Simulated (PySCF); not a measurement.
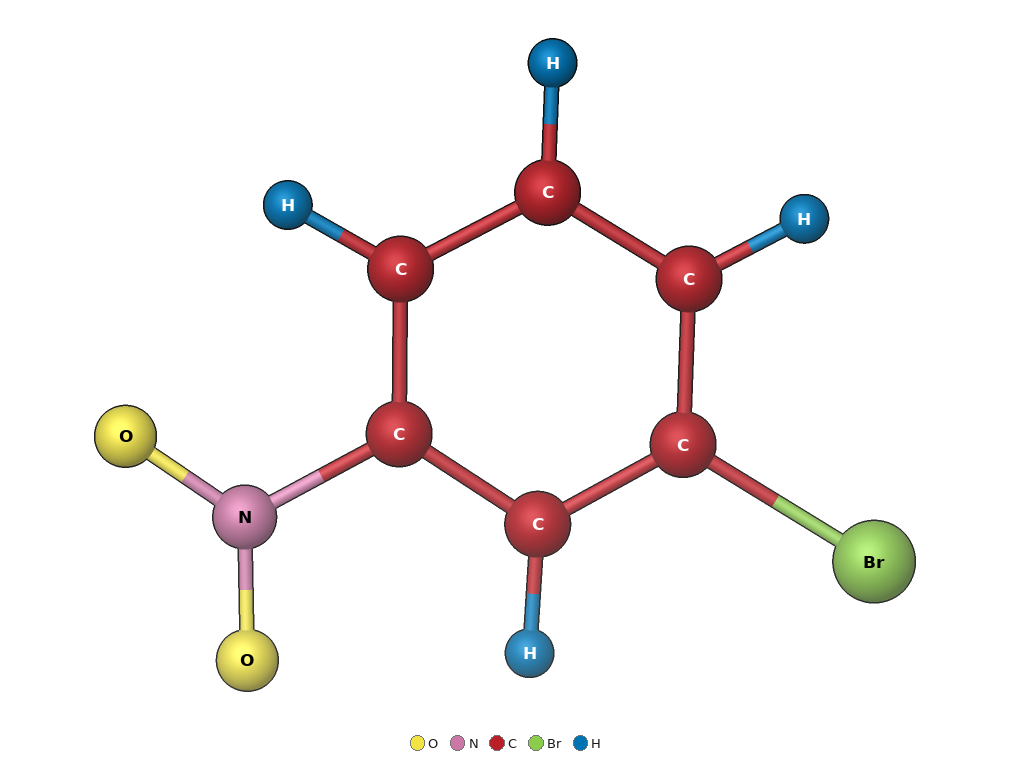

All atoms lie in one plane, which faces the viewer. The geometry was computed by an optimisation with PBE0-D3(BJ)/def2-SVP. No frequency run is at hand to confirm it as a minimum.

Question: Which symmetry elements does this geometry have?

Answer: It has 1 mirror plane, so the point group is Cs. The group has 2 operations. The geometry is achiral, and symmetry allows a dipole moment.

The PBE0-D3(BJ)/def2-SVP geometry optimisation behind this (14 atoms in its input) took 2.5 min of wall time on one thread of Intel Xeon 6975P-C, with a peak memory of 0.94 GiB. The host was shared with other jobs, which can slow a run.
